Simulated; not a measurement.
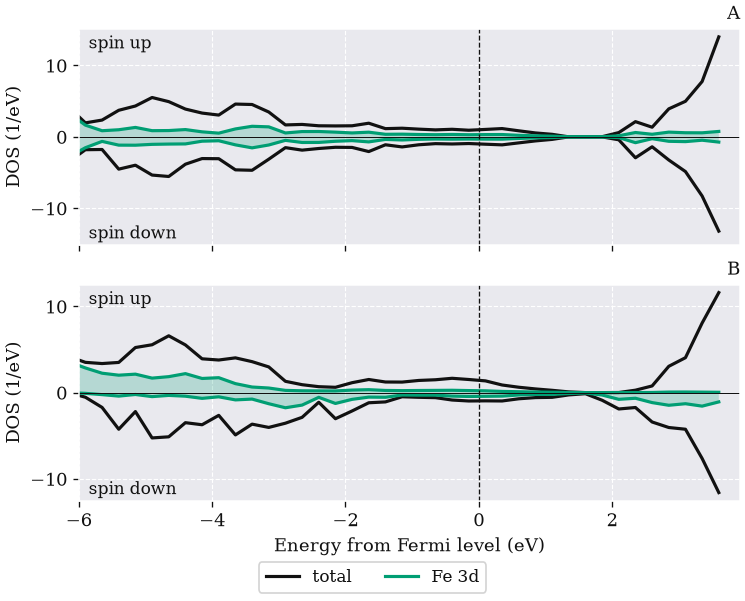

Spin-resolved densities of states of LaFeAsO, space group P1, 8 atoms in the cell, in two magnetic states on the same cell (spin down negative; each from its own Fermi level). Method: DFT with r2SCAN, PAW plane waves, U = 5.66 eV, J = 0.75 eV on Fe d, spin-polarised, 5×5×2 k mesh, 500 eV cutoff.

> Which panel is which state: antiferromagnetic and ferromagnetic?

A is antiferromagnetic (net moment 0.0 μB, local moments 6.2 μB in all, metal); B is ferromagnetic (net moment 6.1 μB, local moments 6.4 μB in all, metal). Unequal spin channels mark a net moment; equal ones mean that moments cancel or are absent.

> Which of these states is lowest in energy?

The antiferromagnetic one; the ferromagnetic state lies 20 meV an atom higher. Other orders weren't compared here.

Of two timed runs behind this (inputs of 8 atoms), the shorter took 4.4 min of wall time and the longer 6.5 min, on one thread (processor not recorded). The program was a development build.
